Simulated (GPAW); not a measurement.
# F K ELNES/XANES of CsMgF3 (Pm-3m) from DFT

What does one-electron theory with a core hole give for the F K edge of CsMgF3 (Pm-3m)?

Calculated with GPAW 26.7.0; X-ray absorption from dipole matrix elements to empty bands, plane-wave PAW LDA.

## Step 1: The structure

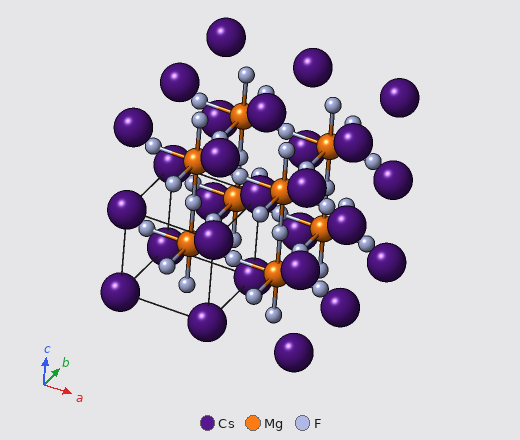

The starting structure, seen from a free direction (caesium purple, magnesium orange, fluorine light blue). 2×2×2 cells are drawn. Some periodic images of atoms are drawn too.

As a file:

```xyz
5
Lattice="4.2523 0.0000 0.0000 0.0000 4.2523 0.0000 0.0000 0.0000 4.2523" Properties=species:S:1:pos:R:3 pbc="T T T"
Cs    0.0000    0.0000    0.0000
Mg    2.1262    2.1262    2.1262
F     2.1262    2.1262    0.0000
F     2.1262    0.0000    2.1262
F     0.0000    2.1262    2.1262
```

## Step 2: The field without a hole

A plain self-consistent run shows whether there is a gap, which decides the set-up of the core-hole run.

scf.py

```python
import numpy as np
from ase import Atoms
from ase.parallel import parprint, paropen
from gpaw import GPAW, PW, FermiDirac, Mixer, MixerDif, setup_paths
from gpaw.test import gen
setup_paths.insert(0, '.')
gen('F', name='nch1s', xcname='LDA', corehole=(1, 0, 0), write_xml=True)
from gpaw.mpi import world
world.barrier()

atoms = Atoms('CsMgF3',
    cell=[[4.252307, 0, 0],
     [0, 4.252307, 0],
     [0, 0, 4.252307]],
    scaled_positions=[[0, 0, 0],
     [0.5, 0.5, 0.5],
     [0.5, 0.5, 0],
     [0.5, 0, 0.5],
     [0, 0.5, 0.5]],
    pbc=True)
atoms.calc = calc = GPAW(legacy_gpaw=True, mode=PW(500, force_complex_dtype=True), xc='LDA', setups={2: 'nch1s'},
    kpts={'size': (6, 6, 6), 'gamma': True}, occupations=FermiDirac(0.05),
    charge=0, mixer=Mixer(0.1, 5, 50), maxiter=150,
    convergence={'density': 0.0001, 'eigenstates': 1e-6}, txt='scf.txt')
energy = atoms.get_potential_energy() + calc.get_reference_energy()
ef = calc.get_fermi_level()
out = dict(energy=energy, fermi=ef, forces=atoms.get_forces().tolist())
parprint(f'all-electron energy {energy:.4f} eV, Fermi level {ef:.4f} eV')
ev = np.array([[calc.get_eigenvalues(k, s) for k in range(len(calc.get_ibz_k_points()))] for s in range(calc.get_number_of_spins())])
out['homo'], out['lumo'], out['counts'] = ev[ev < ef].max(), ev[ev > ef].min(), sorted(set((ev < ef).sum((0, 2)).tolist()))
out['filled'] = (ev[:, 0] < ef).sum(1).tolist()
import json
with paropen('out.json', 'w') as f:
    json.dump(out, f)
```

Started as:

```console
> OMP_NUM_THREADS=1 mpirun -n 2 gpaw python scf.py
```

Numbers of over 12 decimals in the logs are rounded to 6 here.

The log of the run:

```text
Input parameters:
  convergence: {density: 0.0001,
                eigenstates: 1e-06}
  kpts: {gamma: True,
         size: (6, 6, 6)}
  maxiter: 150
  mixer: {backend: pulay,
          beta: 0.1,
          method: separate,
          nmaxold: 5,
          weight: 50}
  mode: {ecut: 500.0,
         force_complex_dtype: True,
         name: pw}
  occupations: {fixmagmom: False,
                name: fermi-dirac,
                width: 0.05}
  setups: {2: nch1s}

Initialize ...

[... PAW data sets ...]

Reference energy: -225158.371656  # eV

Spin-paired calculation

[... convergence settings ...]
Symmetries present (total): 16
  [... symmetry matrices ...]

216 k-points: 6 x 6 x 6 Monkhorst-Pack grid + [1/12,1/12,1/12]
40 k-points in the irreducible part of the Brillouin zone
       k-points in crystal coordinates                weights
   0:     0.00000000    0.00000000    0.00000000          1/216
   1:     0.00000000    0.00000000    0.16666667          2/216
   2:     0.00000000    0.00000000    0.33333333          2/216
   3:     0.00000000    0.00000000    0.50000000          1/216
   4:     0.16666667    0.00000000    0.00000000          4/216
   5:     0.16666667    0.00000000    0.16666667          8/216
   6:     0.16666667    0.00000000    0.33333333          8/216
   7:     0.16666667    0.00000000    0.50000000          4/216
   8:     0.16666667    0.16666667    0.00000000          4/216
   9:     0.16666667    0.16666667    0.16666667          8/216
          ...
  39:     0.50000000    0.50000000    0.50000000          1/216

Wave functions: Plane wave expansion
  Cutoff energy: 500.000 eV
  Number of coefficients (min, max): 1904, 1980
  Pulay-stress correction: 0.000000 eV/Ang^3 (de/decut=0.000000)
  Using FFTW library
  Wavefunction extrapolation:
    Improved wavefunction reuse through dual PAW basis

Occupation numbers: Fermi-Dirac:
  width: 0.0500  # eV

Eigensolver
   Davidson(niter=2)

Densities:
  Coarse grid: 24*24*24 grid
  Fine grid: 48*48*48 grid
  Total Charge: 0.000000

Density mixing:
  Method: separate
  Backend: pulay
  Linear mixing parameter: 0.1
  old densities: 5
  Width of damping distribution: 1.1
  Damping of long wavelength oscillations: 50

[... Hamiltonian set-up ...]
Number of atoms: 5
Number of atomic orbitals: 25
Number of bands in calculation: 25
Number of valence electrons: 40
Bands to converge: occupied

... initialized

Initializing position-dependent things.

Density initialized from atomic densities
Creating initial wave functions:
  25 bands from LCAO basis set

Positions:
   0 Cs     0.000000    0.000000    0.000000    ( 0.0000,  0.0000,  0.0000)
   1 Mg     2.126154    2.126154    2.126154    ( 0.0000,  0.0000,  0.0000)
   2 F      2.126154    2.126154    0.000000    ( 0.0000,  0.0000,  0.0000)
   3 F      2.126154    0.000000    2.126154    ( 0.0000,  0.0000,  0.0000)
   4 F      0.000000    2.126154    2.126154    ( 0.0000,  0.0000,  0.0000)

Unit cell:
           periodic     x           y           z      points  spacing
  1. axis:    yes    4.252307    0.000000    0.000000    24     0.1772
  2. axis:    yes    0.000000    4.252307    0.000000    24     0.1772
  3. axis:    yes    0.000000    0.000000    4.252307    24     0.1772

  Lengths:   4.252307   4.252307   4.252307
  Angles:   90.000000  90.000000  90.000000

Effective grid spacing dv^(1/3) = 0.1772

iter:   1   -27.108068
iter:   2   -26.479334   -1.11  -1.24
iter:   3   -25.803970   -0.83  -1.33
iter:   4   -25.771809   -1.57  -1.54
iter:   5   -25.753391   -2.13  -1.87
iter:   6   -25.748025   -2.82  -2.44
iter:   7   -25.746196c  -4.36  -2.70
iter:   8   -25.747825c  -3.04  -3.01
iter:   9   -25.746079c  -3.29  -2.82
iter:  10   -25.745907c  -5.07  -3.38
iter:  11   -25.745907c  -6.62c -4.18c

Converged after 11 iterations.

Dipole moment: (0.000000, 0.000000, 0.000000) |e|*Ang

Energy contributions relative to reference atoms: (reference = -225158.371656)

Kinetic:        +16.575746
Potential:      -16.136432
External:        +0.000000
XC:             -26.729513
Entropy (-ST):   -0.000000
Local:           +0.544293
SIC:             +0.000000
--------------------------
Free energy:    -25.745907
Extrapolated:   -25.745907

Showing only first 2 kpts
 Kpt  Band  Eigenvalues  Occupancy
  0    18      1.42772    2.00000
  0    19      1.42772    2.00000
  0    20      7.79983    0.00000
  0    21      9.86126    0.00000

  1    18      1.34515    2.00000
  1    19      1.34515    2.00000
  1    20      8.29043    0.00000
  1    21     10.33761    0.00000

Fermi level: 3.94830

Gap: 6.372 eV
Transition (v -> c):
  (s=0, k=0, n=19, [0.00, 0.00, 0.00]) -> (s=0, k=0, n=20, [0.00, 0.00, 0.00])
No difference between direct/indirect transitions

Forces in eV/Ang:
  0 Cs    0.00000    0.00000    0.00000
  1 Mg   -0.00000   -0.00000    0.00000
  2 F     0.00000    0.00000    0.00000
  3 F    -0.00000    0.00000    0.00000
  4 F     0.00000   -0.00000    0.00000
Scalar-relativistic atomic LDA calculation for F (Fluorine, Z=9)
Core hole in 1s state (1s occupation: 2.0)
300 radial gridpoints.
|------------------------------------------------|
|------------------------------------------------|
[... the atom generator's iteration count ...]

Energy contributions:
-------------------------
Kinetic:      +98.924702
XC:            -9.628727
Potential:   -188.480882
-------------------------
Total:        -99.184907

state      eigenvalue         ekin         rmax
-----------------------------------------------
1s^2.0 :   -24.213779    36.855229        0.115
2s^2.0 :    -1.089490     4.159703        0.767
2p^5.0 :    -0.415007     3.378968        0.703
-----------------------------------------------
(units: Bohr and Hartree)

Generating PAW setup
Kinetic energy of the core from tauc = 73.784289
Cutoffs:
rc(s)=1.200
rc(p)=1.200
rc(d)=1.200
rc(vbar)=1.080
rc(comp)=1.200
rc(nct)=1.200

Kinetic energy of the core states: 73.710458
Charge: 0.0
Core electrons: 2.0
Valence electrons: 7.0
Pseudo-core charge: 0.000387
Shape function alpha=6.944
Pseudo-electron charge 6.013308
state    eigenvalue         norm
--------------------------------
2s(2) :    -1.089490     1.062936
*s    :    -0.089490
2p(5) :    -0.415007     0.777410
*p    :     0.584993
*d    :     0.000000
--------------------------------

Diagonalizing with gridspacing h=0.050

state   all-electron     PAW
-------------------------------
2s:      -1.089490    -1.091166
2p:      -0.415007    -0.417133
*d:                    0.051257
*f:                    0.077758
-------------------------------
all-electron energy -225184.1176 eV, Fermi level 3.9483 eV
```

The job ended after 14 s (2 MPI ranks of Arm Neoverse V2, shared host; peak memory 0.21 GiB; 28 s of CPU time).

The mesh shows a gap of 6.37 eV, so the hole is first treated in a charged cell, without the excited electron.

## Step 3: Spectrum without a core hole, F atom 3

Without a hole the spectrum is the empty density of states of the right symmetry on the absorber, weighted by matrix elements. It needs only the small cell and serves as the baseline. The data set with a hole of occupation 0 only carries the core orbital.

The absorber has 2 Mg at 2.13 Å (linear, site symmetry 4/mmm).

xas.py

```python
import numpy as np
from ase import Atoms
from ase.parallel import parprint, paropen
from gpaw import GPAW, PW, FermiDirac, Mixer, MixerDif, setup_paths
from gpaw.test import gen
setup_paths.insert(0, '.')
gen('F', name='nch1s', xcname='LDA', corehole=(1, 0, 0), write_xml=True)
from gpaw.mpi import world
world.barrier()

atoms = Atoms('CsMgF3',
    cell=[[4.252307, 0, 0],
     [0, 4.252307, 0],
     [0, 0, 4.252307]],
    scaled_positions=[[0, 0, 0],
     [0.5, 0.5, 0.5],
     [0.5, 0.5, 0],
     [0.5, 0, 0.5],
     [0, 0.5, 0.5]],
    pbc=True)
atoms.calc = calc = GPAW(legacy_gpaw=True, mode=PW(500, force_complex_dtype=True), xc='LDA', setups={2: 'nch1s'},
    kpts={'size': (6, 6, 6), 'gamma': True}, occupations=FermiDirac(0.02),
    charge=0, mixer=Mixer(0.1, 5, 50), maxiter=150,
    convergence={'density': 0.0001, 'eigenstates': 1e-6}, txt='scf.txt')
energy = atoms.get_potential_energy() + calc.get_reference_energy()
ef = calc.get_fermi_level()
out = dict(energy=energy, fermi=ef, forces=atoms.get_forces().tolist())
parprint(f'all-electron energy {energy:.4f} eV, Fermi level {ef:.4f} eV')
ev = np.array([[calc.get_eigenvalues(k, s) for k in range(len(calc.get_ibz_k_points()))] for s in range(calc.get_number_of_spins())])
out['homo'], out['lumo'], out['counts'] = ev[ev < ef].max(), ev[ev > ef].min(), sorted(set((ev < ef).sum((0, 2)).tolist()))
out['filled'] = (ev[:, 0] < ef).sum(1).tolist()

from ase.units import Ha
from gpaw.xas import dipole_matrix_elements
nb = int(calc.get_number_of_electrons() / 2) + 49
top, nb = nb, nb + 8 + nb // 12
nscf = calc.fixed_density(kpts={'size': (5, 5, 5), 'gamma': True}, nbands=nb,
    convergence={'bands': top, 'eigenstates': 1e-5}, maxiter=60, txt='nscf.txt')
cell = atoms.cell.array
ops = [cell.T @ U.T @ np.linalg.inv(cell.T) for U in nscf.wfs.kd.symmetry.op_scc]
filled = [20]  # bands filled in the ground state, by spin
E = np.arange(-25, 34, 0.1)
fwhm = np.interp(E, [4, 25], [0.9, 3.5])
Y, X, zero, highest = 0, 0, 1e9, 1e9
for spin in range(nscf.get_number_of_spins()):
    wfs = nscf.wfs
    A = dipole_matrix_elements(wfs.setups[2])
    eps = np.zeros((wfs.kd.nibzkpts, nb))
    d = np.zeros((3, A.shape[1], wfs.kd.nibzkpts, nb), complex)
    for kpt in wfs.kpt_u:
        if kpt.s == spin and 2 in kpt.P_ani:
            eps[kpt.k] = kpt.eps_n * Ha
            d[:, :, kpt.k] = (kpt.weight * wfs.nspins / 2) ** 0.5 * np.inner(A, kpt.P_ani[2])
    world.sum(eps)
    world.sum(d)
    T = np.einsum('amkn,bmkn->abkn', d, d.conj()).real
    T = sum(np.einsum('ai,ijkn,bj->abkn', R, T, R) for R in ops) / len(ops)
    empty = np.ones_like(eps, bool) & (np.arange(nb) >= filled[spin])
    zero, highest = min(zero, eps[empty].min()), min(highest, eps[:, top - 1].min())
    lines = [(eps, T, empty)] if spin == 0 else lines + [(eps, T, empty)]
for eps, T, empty in lines:
    f = np.einsum('aakn->akn', T).reshape(3, -1)
    x = eps.ravel() - zero
    w = np.interp(x, E, fwhm) / 2.35482
    g = np.exp(-0.5 * ((E[:, None] - x) / w) ** 2) / (w * (2 * np.pi) ** 0.5)
    Y = Y + (f * empty.ravel()) @ g.T
    X = X + (f * ~empty.ravel()) @ g.T
out.update(E=E.round(2).tolist(), xas=Y.tolist(), xes=X.tolist(), zero=zero, valid=highest - zero, nk=len(eps), nb=nb)
for i in range(0, len(E), 10):
    parprint(f'{E[i]:7.2f}', *(f'{v:10.3e}' for v in Y[:, i]))
import json
with paropen('out.json', 'w') as f:
    json.dump(out, f)
```

Started as:

```console
> OMP_NUM_THREADS=1 mpirun -n 2 gpaw python xas.py
```

The log of the run:

```text
Input parameters:
  convergence: {density: 0.0001,
                eigenstates: 1e-06}
  kpts: {gamma: True,
         size: (6, 6, 6)}
  maxiter: 150
  mixer: {backend: pulay,
          beta: 0.1,
          method: separate,
          nmaxold: 5,
          weight: 50}
  mode: {ecut: 500.0,
         force_complex_dtype: True,
         name: pw}
  occupations: {fixmagmom: False,
                name: fermi-dirac,
[...]
*p    :     0.584993
*d    :     0.000000
--------------------------------

Diagonalizing with gridspacing h=0.050

state   all-electron     PAW
-------------------------------
2s:      -1.089490    -1.091166
2p:      -0.415007    -0.417133
*d:                    0.051257
*f:                    0.077758
-------------------------------
all-electron energy -225184.1176 eV, Fermi level 3.9483 eV
[...]
32.00  3.971e-05  3.971e-05  2.948e-05
  33.00  4.962e-05  4.962e-05  3.089e-05
[key lines of the parts left out:]
Converged after 11 iterations.
Dipole moment: (0.000000, 0.000000, 0.000000) |e|*Ang
Free energy:    -25.745907
Fermi level: 3.94830
```

It took 31 s on 2 MPI ranks; peak memory 0.27 GiB; 62 s of CPU time.

The F K spectrum, F atom 3, no core hole (energy from the lowest empty level; intensity scaled to a mean of 1 over the first 20 eV):

```
E (eV)  intensity
  -2.0       0.00
  -0.5       0.00
   1.0       0.11
   2.5       1.32
   4.0       1.29
   5.5       2.31
   7.0       1.66
   8.5       1.29
  10.0       1.16
  11.5       0.67
  13.0       0.70
  14.5       0.82
  16.0       0.66
  17.5       0.66
  19.0       0.92
  20.5       0.84
  22.0       0.71
  23.5       0.89
  25.0       1.07
  26.5       0.99
  28.0       0.73
  29.5       0.63
  31.0       0.67
```

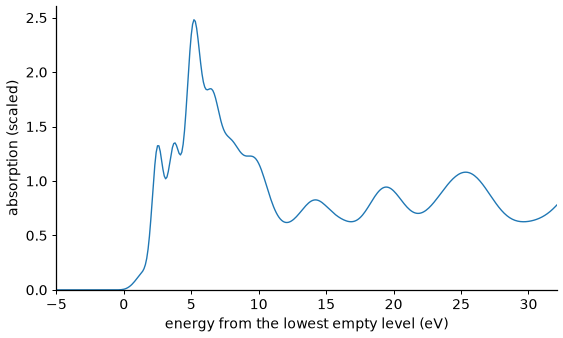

The F K edge, F atom 3, no core hole: main maxima at 2.5, 3.8 and 5.2 eV.

Main maxima below 24 eV (height): 2.5 eV (1.32), 3.8 eV (1.35), 5.2 eV (2.48), 14.2 eV (0.83) and 19.5 eV (0.94). A K edge sees empty p states on the absorber.

The same matrix elements for filled bands give the F K emission of F atom 3 (ground-state approximation; energy from the lowest empty level, largest value 1):

```
E (eV)  emission
 -24.0      0.00
 -22.5      0.00
 -21.0      0.00
 -19.5      0.00
 -18.0      0.00
 -16.5      0.00
 -15.0      0.00
 -13.5      0.00
 -12.0      0.00
 -10.5      0.07
  -9.0      0.15
  -7.5      0.75
  -6.0      0.18
  -4.5      0.00
  -3.0      0.00
  -1.5      0.00
   0.0      0.00
   1.5      0.00
   3.0      0.00
```

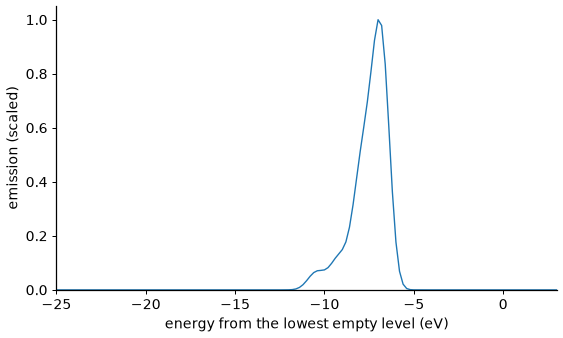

X-ray emission from the filled bands.

Emission maxima: -7.0 eV (1.00).

## Step 4: Reference energy of the supercell

The photon energy needs a difference of total energies, so the cell and mesh of the coming hole run are first run without a hole.

scf.py, as its differences from that of step 2:

```diff
@@ -10,14 +10,19 @@
 
-atoms = Atoms('CsMgF3',
-    cell=[[4.252307, 0, 0],
-     [0, 4.252307, 0],
-     [0, 0, 4.252307]],
+atoms = Atoms('Cs2Mg2F6',
+    cell=[[4.252307, 0, 4.252307],
+     [0, 4.252307, 4.252307],
+     [0, -4.252307, 4.252307]],
     scaled_positions=[[0, 0, 0],
+     [0, 0.5, 0.5],
+     [0.5, 0.25, 0.75],
+     [0.5, 0.75, 0.25],
+     [0.5, 0, 0.5],
+     [0.5, 0.5, 0],
+     [0.5, 0, 0],
      [0.5, 0.5, 0.5],
-     [0.5, 0.5, 0],
-     [0.5, 0, 0.5],
-     [0, 0.5, 0.5]],
+     [0, 0.5, 0],
+     [0, 0, 0.5]],
     pbc=True)
-atoms.calc = calc = GPAW(legacy_gpaw=True, mode=PW(500, force_complex_dtype=True), xc='LDA', setups={2: 'nch1s'},
-    kpts={'size': (6, 6, 6), 'gamma': True}, occupations=FermiDirac(0.05),
+atoms.calc = calc = GPAW(legacy_gpaw=True, mode=PW(500, force_complex_dtype=True), xc='LDA', setups={4: 'nch1s'},
+    kpts={'size': (4, 4, 4), 'gamma': True}, occupations=FermiDirac(0.02),
     charge=0, mixer=Mixer(0.1, 5, 50), maxiter=150,
```

Started as:

```console
> OMP_NUM_THREADS=1 mpirun -n 2 gpaw python scf.py
```

The log of the run:

```text
Input parameters:
  convergence: {density: 0.0001,
                eigenstates: 1e-06}
  kpts: {gamma: True,
         size: (4, 4, 4)}
  maxiter: 150
  mixer: {backend: pulay,
          beta: 0.1,
          method: separate,
          nmaxold: 5,
          weight: 50}
  mode: {ecut: 500.0,
         force_complex_dtype: True,
         name: pw}
  occupations: {fixmagmom: False,
                name: fermi-dirac,
[...]
2s(2) :    -1.089490     1.062936
*s    :    -0.089490
2p(5) :    -0.415007     0.777410
*p    :     0.584993
*d    :     0.000000
--------------------------------

Diagonalizing with gridspacing h=0.050

state   all-electron     PAW
-------------------------------
2s:      -1.089490    -1.091166
2p:      -0.415007    -0.417133
*d:                    0.051257
*f:                    0.077758
-------------------------------
all-electron energy -450368.2242 eV, Fermi level 3.9484 eV
[key lines of the parts left out:]
Converged after 11 iterations.
Dipole moment: (0.000000, 0.000000, 0.000000) |e|*Ang
Free energy:    -51.480843
Fermi level: 3.94836
```

The job ended after 25 s (2 MPI ranks; peak memory 0.28 GiB; 51 s of CPU time).

Reference energy: -450368.224 eV with the cores included.

(Continued in part 2 of 3.)

[Banner, clock and machine lines of the logs are left out without a mark of their own.]

[Logs are printed without paths, hosts, clocks, repeated set-up lines and the standing remarks that a program may print on its own settings, such as how far it seeks lower states.]

[Hosts, paths, dates, database ids (printed as entryN), source tags and the programs' standing remarks are cut or masked in the printed files.]

[Lists of maxima count a maximum above −3 eV only where it reaches 4 % of the highest in the window and stands out from its surroundings by 2 % of it (1.5 % where it reaches 55 %); shoulders and weaker maxima are passed over, and of the rest the first, up to two pre-edge ones and the few strongest are named.]
